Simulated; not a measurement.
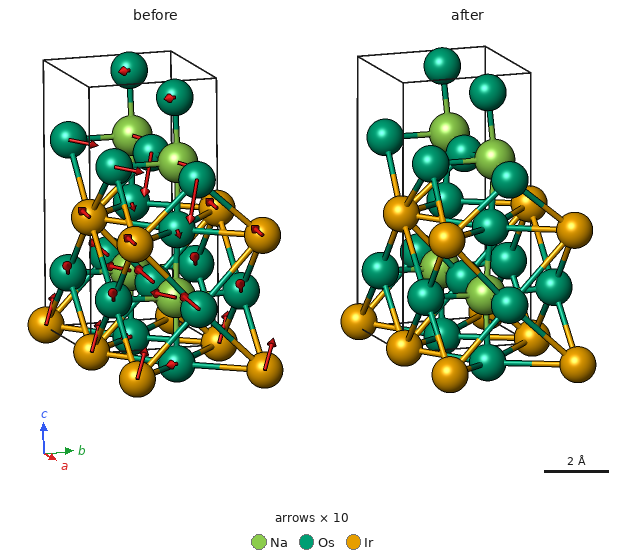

The structure of crystalline NaIrOs₃ (a generated structure, set up in P1) (coarse preliminary run) before (left) and after (right) a relaxation, at one scale. The red arrows give the displacements (the part carried along by the change of the cell is left out), 10 times their true length.

The picture is a ball-and-stick view of the cell of the calculation, repeated 2 × 1 × 1 with one cell outlined, seen slightly off an axis.

The calculation used DFT PBE, scalar-relativistic, plane waves, PAW. Settings: plane-wave cutoff 420 eV; k-point mesh 6 × 6 × 4; occupations gaussian; smearing width 0.2 eV; no spin polarisation; cell and atoms relaxed; force threshold 0.025 eV/Å; at most 60 steps.

> Summarise the run.

The run was cut off at its time limit before the relaxation converged, so the last structure is only a point on the way. After 1 geometry step the energy has fallen by 129 meV per atom. The largest force component goes from 2.7 to 2.6 eV/Å. Pressure: 0.94 GPa at the start and 1.74 GPa at the end. The atom that moves furthest relative to the cell is an Os atom (0.18 Å along [2 −1 −1]). By element the largest moves are Os 0.18 Å, Ir 0.12 Å, Na 0.11 Å. The drawn cell changes as follows: a 4.382 → 4.322 Å (−1.4 %), b 4.325 → 4.327 Å (0.0 %), c 8.579 → 8.697 Å (+1.4 %), α 90.5° → 89.6°, β 91.3° → 91.1°, γ 91.9° → 91.4°; the volume changes by +0.1 %. Some distances before and after: Ir–Os 3.198 → 3.487 Å, Os–Os 3.046 → 2.820 Å, Ir–Os 3.073 → 2.918 Å, Ir–Os 3.001 → 2.854 Å. Among the angles between lasting bonds that change: Os–Na–Os 170.6° → 159.4°, Na–Os–Na 170.6° → 159.4°, Na–Os–Na 171.8° → 162.4°. The space group stays P1 (No. 1).

Timing: the PBE cell relaxation behind this (10 atoms in its input) was stopped at its time limit after 4.7 min of wall time on one thread of Arm Neoverse V2, with a peak memory of 0.94 GiB. Launch command: `dft run input.yaml --threads 1 --pin off --max-ram 2048MiB --backend cpu --events-out ev --progress --plain --runs-dir out`. The host was shared, so the time is rough. The program was a development build.
